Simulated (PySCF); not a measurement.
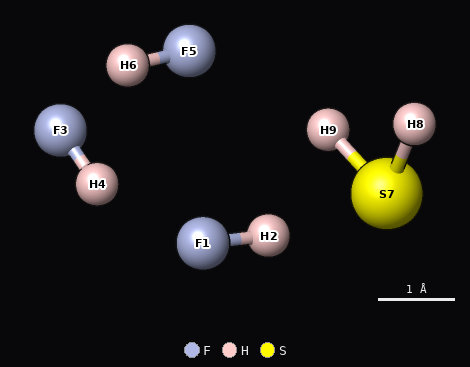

The structure as given in the input (ball-and-stick view, seen at an oblique angle; atoms are numbered from 1 in the order of the input). Bond lengths as drawn: F–H 0.94 to 0.99 Å and H–S 1.32 Å.

**Run report: H5SF3, geometry relaxation**

- system: H5SF3
- method: PBE0-D3(BJ)/def2-SVPD geometry optimisation, gas phase (PySCF 2.14.0)

## The input
```
{"job": {"xc": "PBE0", "basis": "def2-SVPD", "d3": "d3bj", "grid": 2, "kind": "geom", "shake": 0.01}, "charge": 0, "multiplicity": 1, "parts": [{"atoms": "0-1", "charge": 0, "multiplicity": 1}, {"atoms": "2-3", "charge": 0, "multiplicity": 1}, {"atoms": "4-5", "charge": 0, "multiplicity": 1}, {"atoms": "6-8", "charge": 0, "multiplicity": 1}]}
F     -0.358699    -0.381280    -0.261725
H     -0.679152    -0.241848    -1.186686
F      0.546214    -2.593874     0.421187
H      0.322048    -1.679630     0.441139
F     -0.062931    -3.233371    -1.957843
H      0.268728    -3.275959    -1.063417
S     -1.293177    -0.371852    -3.052150
H     -2.485079    -0.843846    -2.730787
H     -0.773511    -1.582959    -3.090529
```

The first line tells a small driver script what to run in PySCF; the rest is the geometry in Å.

Launched with:
```bash
OMP_NUM_THREADS=1 python <driver script> task.json out
```

## Log
```
step   0  E = -700.00482824  max force = 0.024473
step   1  E = -700.01008320  max force = 0.005274
step   2  E = -700.00806979  max force = 0.011701
step   3  E = -700.01090018  max force = 0.002374
step   4  E = -700.01112866  max force = 0.001195
step   5  E = -700.01123974  max force = 0.001251
step   6  E = -700.01141553  max force = 0.001312
step   7  E = -700.01159880  max force = 0.000822
step   8  E = -700.01161607  max force = 0.000225
step   9  E = -700.01162285  max force = 0.000246
optimisation converged
```

## Trajectory as extended XYZ (Å, eV, eV/Å), 10 frames, from step=0 to step=9
```
9
Properties=species:S:1:pos:R:3:forces:R:3 step=0 energy=-19048.10160
F    -0.3587   -0.3813   -0.2617   -0.2623   0.5297  -0.5415
H    -0.6792   -0.2419   -1.1867    0.3014  -0.3562   0.7847
F     0.5462   -2.5939    0.4212    0.2730  -0.2894   0.3974
H     0.3221   -1.6796    0.4411   -0.2207  -0.0246  -0.4805
F    -0.0629   -3.2334   -1.9578    0.3258  -0.2917   0.5803
H     0.2687   -3.2760   -1.0634   -0.4045   0.4064  -0.7108
S    -1.2932   -0.3719   -3.0522    0.3018   1.2584  -0.2259
H    -2.4851   -0.8438   -2.7308   -0.7906  -0.2478   0.2041
H    -0.7735   -1.5830   -3.0905    0.4760  -0.9849  -0.0079
9
Properties=species:S:1:pos:R:3:forces:R:3 step=1 energy=-19048.24459
F    -0.3586   -0.2814   -0.2166    0.0690  -0.1364   0.0695
H    -0.6604   -0.2919   -1.1331   -0.0354   0.1041  -0.0080
F     0.5646   -2.5549    0.4521   -0.1318   0.1171  -0.2712
H     0.2377   -1.6825    0.2682    0.0356   0.1006   0.1983
F     0.0053   -3.3678   -1.9420   -0.0398   0.1207  -0.0221
H     0.2255   -3.1286   -1.0591    0.0904  -0.2113   0.0522
S    -1.2655   -0.4108   -3.0362   -0.0475  -0.2455   0.0190
H    -2.5057   -0.8646   -2.7253    0.1243   0.0465  -0.0421
H    -0.7475   -1.6715   -3.0772   -0.0648   0.1042   0.0044
9
Properties=species:S:1:pos:R:3:forces:R:3 step=2 energy=-19048.18980
F    -0.3369   -0.3403   -0.2109   -0.1480   0.6017   0.1083
H    -0.6683   -0.2463   -1.1135    0.0785  -0.2433  -0.0239
F     0.5151   -2.5287    0.3349    0.2961  -0.3200   0.5922
H     0.2477   -1.6191    0.3554   -0.1153  -0.1071  -0.4340
F    -0.0104   -3.3112   -1.9426   -0.0264  -0.2445  -0.3185
H     0.2621   -3.2224   -1.0462   -0.0765   0.2751   0.0069
S    -1.2551   -0.4378   -3.0414   -0.0327   0.0379  -0.0037
H    -2.4991   -0.8675   -2.7328    0.0121   0.0044  -0.0170
H    -0.7570   -1.7003   -3.0761    0.0121  -0.0042   0.0897
9
Properties=species:S:1:pos:R:3:forces:R:3 step=3 energy=-19048.26682
F    -0.3509   -0.2828   -0.2003   -0.0154   0.0925   0.0323
H    -0.6604   -0.2701   -1.1152    0.0182  -0.0268   0.0230
F     0.5386   -2.5414    0.3933    0.0441  -0.0476   0.0889
H     0.2400   -1.6440    0.3110   -0.0417  -0.0050  -0.1221
F    -0.0082   -3.3327   -1.9572    0.0157  -0.0788  -0.0445
H     0.2507   -3.1994   -1.0608   -0.0315   0.0877  -0.0257
S    -1.2557   -0.4365   -3.0393    0.0112  -0.0073   0.0143
H    -2.4999   -0.8670   -2.7352   -0.0039   0.0013  -0.0075
H    -0.7566   -1.6987   -3.0663    0.0031  -0.0161   0.0413
9
Properties=species:S:1:pos:R:3:forces:R:3 step=4 energy=-19048.27304
F    -0.3476   -0.2779   -0.1892   -0.0157   0.0615   0.0032
H    -0.6574   -0.2666   -1.1041    0.0002  -0.0030   0.0053
F     0.5382   -2.5363    0.3968   -0.0008  -0.0516  -0.0431
H     0.2290   -1.6458    0.2796   -0.0130   0.0477   0.0047
F     0.0007   -3.3573   -1.9621   -0.0048  -0.0032  -0.0341
H     0.2410   -3.1724   -1.0697    0.0158  -0.0217   0.0155
S    -1.2477   -0.4459   -3.0297    0.0080  -0.0008   0.0208
H    -2.4985   -0.8654   -2.7367    0.0024   0.0035  -0.0035
H    -0.7572   -1.7117   -3.0451    0.0078  -0.0322   0.0313
9
Properties=species:S:1:pos:R:3:forces:R:3 step=5 energy=-19048.27606
F    -0.3528   -0.2461   -0.1804    0.0315  -0.0643   0.0351
H    -0.6559   -0.2673   -1.0974   -0.0246   0.0584  -0.0056
F     0.5308   -2.5381    0.3763   -0.0332   0.0612  -0.0385
H     0.2251   -1.6437    0.2712    0.0036   0.0210   0.0292
F     0.0048   -3.3668   -1.9702   -0.0059  -0.0095  -0.0421
H     0.2414   -3.1740   -1.0780    0.0118  -0.0282   0.0012
S    -1.2351   -0.4598   -3.0149    0.0068  -0.0065  -0.0034
H    -2.4946   -0.8627   -2.7371    0.0020   0.0033   0.0030
H    -0.7577   -1.7311   -3.0148    0.0080  -0.0354   0.0211
9
Properties=species:S:1:pos:R:3:forces:R:3 step=6 energy=-19048.28085
F    -0.3529   -0.2228   -0.1642    0.0251  -0.0668   0.0309
H    -0.6590   -0.2479   -1.0807   -0.0146   0.0447  -0.0070
F     0.5193   -2.5273    0.3574   -0.0428   0.0675  -0.0660
H     0.2170   -1.6299    0.2611    0.0123  -0.0023   0.0361
F     0.0093   -3.3854   -1.9939    0.0190  -0.0038   0.0436
H     0.2411   -3.1842   -1.1010   -0.0058  -0.0248  -0.0447
S    -1.2134   -0.4861   -2.9962   -0.0033   0.0089  -0.0221
H    -2.4864   -0.8585   -2.7385    0.0012   0.0022   0.0076
H    -0.7598   -1.7666   -2.9680    0.0089  -0.0255   0.0215
9
Properties=species:S:1:pos:R:3:forces:R:3 step=7 energy=-19048.28583
F    -0.3551   -0.1833   -0.1270   -0.0070  -0.0323  -0.0348
H    -0.6605   -0.2073   -1.0453    0.0067   0.0110   0.0317
F     0.4901   -2.5064    0.2984   -0.0180   0.0423  -0.0244
H     0.2015   -1.6004    0.2460    0.0006  -0.0143   0.0017
F     0.0270   -3.4393   -2.0317    0.0055   0.0123   0.0410
H     0.2378   -3.1940   -1.1444    0.0037  -0.0297  -0.0187
S    -1.1748   -0.5334   -2.9655    0.0032   0.0029  -0.0096
H    -2.4693   -0.8500   -2.7439   -0.0007   0.0020   0.0168
H    -0.7644   -1.8283   -2.8692    0.0061   0.0059  -0.0037
9
Properties=species:S:1:pos:R:3:forces:R:3 step=8 energy=-19048.28630
F    -0.3558   -0.1913   -0.1303   -0.0066  -0.0013  -0.0027
H    -0.6610   -0.2087   -1.0479    0.0014   0.0024   0.0001
F     0.4914   -2.5042    0.2997    0.0017  -0.0108  -0.0064
H     0.1991   -1.6002    0.2439   -0.0059   0.0115  -0.0052
F     0.0252   -3.4360   -2.0265    0.0029  -0.0066   0.0083
H     0.2412   -3.2000   -1.1386    0.0005  -0.0029   0.0000
S    -1.1776   -0.5270   -2.9687    0.0001   0.0011  -0.0081
H    -2.4691   -0.8497   -2.7376    0.0030   0.0002   0.0116
H    -0.7609   -1.8202   -2.8785    0.0030   0.0064   0.0025
9
Properties=species:S:1:pos:R:3:forces:R:3 step=9 energy=-19048.28649
F    -0.3593   -0.1920   -0.1298   -0.0018   0.0082   0.0112
H    -0.6610   -0.2060   -1.0484   -0.0028  -0.0015  -0.0123
F     0.4900   -2.5025    0.2953    0.0060  -0.0127   0.0034
H     0.1963   -1.5987    0.2396   -0.0056   0.0084  -0.0045
F     0.0263   -3.4413   -2.0248   -0.0014  -0.0067  -0.0078
H     0.2426   -3.2034   -1.1377    0.0001   0.0021   0.0064
S    -1.1763   -0.5250   -2.9682   -0.0002  -0.0004  -0.0069
H    -2.4663   -0.8493   -2.7306    0.0037  -0.0011   0.0082
H    -0.7572   -1.8174   -2.8772    0.0019   0.0038   0.0023
```

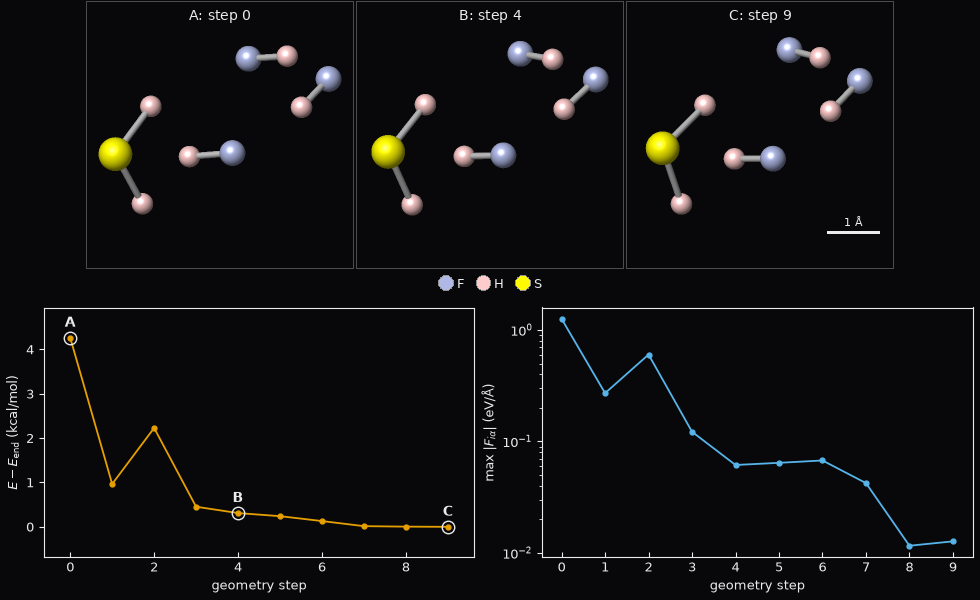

Frames of the relaxation (ball-and-stick view, seen at a tilt) above the curves, on which the letters mark them (steps are counted from 0).

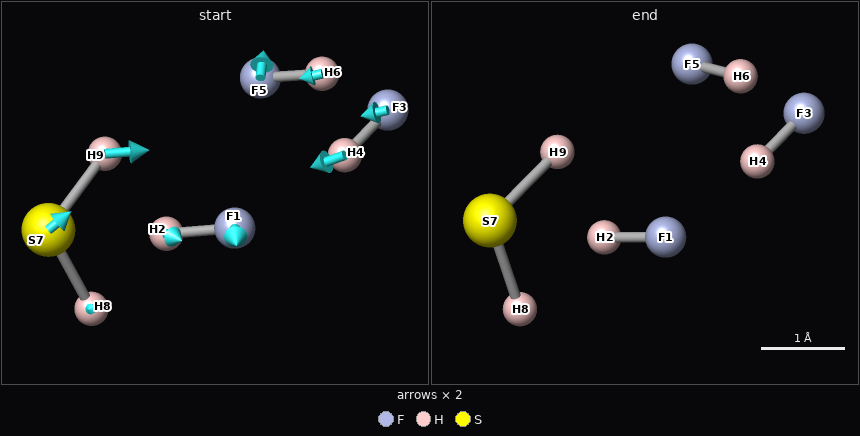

Before (left) and after (right) the relaxation, at one scale (ball-and-stick view, seen at a tilt). The teal arrows give the displacements, magnified 2 times. The energy falls by 4.26 kcal/mol in 9 geometry steps. The largest force component goes from 1.3 to 0.013 eV/Å. H9 moves most after the best rigid fit: 0.28 Å. By element the largest moves are H 0.28 Å, F 0.23 Å, S 0.18 Å. Among the contacts that change: S7–H9 1.318 → 1.362 Å, S7–H8 1.322 → 1.351 Å, F1–H2 0.989 → 0.967 Å, F5–H6 0.955 → 0.944 Å. (Atoms are counted from 1 in the order of the input.)

## Key numbers

- outcome: converged
- total energy: −700.011623 hartree
- dipole moment: 2.46 D
- point group: C1
- hardware: 1 CPU thread, shared host
- wall time: 58 s
- peak memory: 0.58 GiB

Hardware used: one thread of AMD EPYC 7R43. The machine was shared with other jobs.
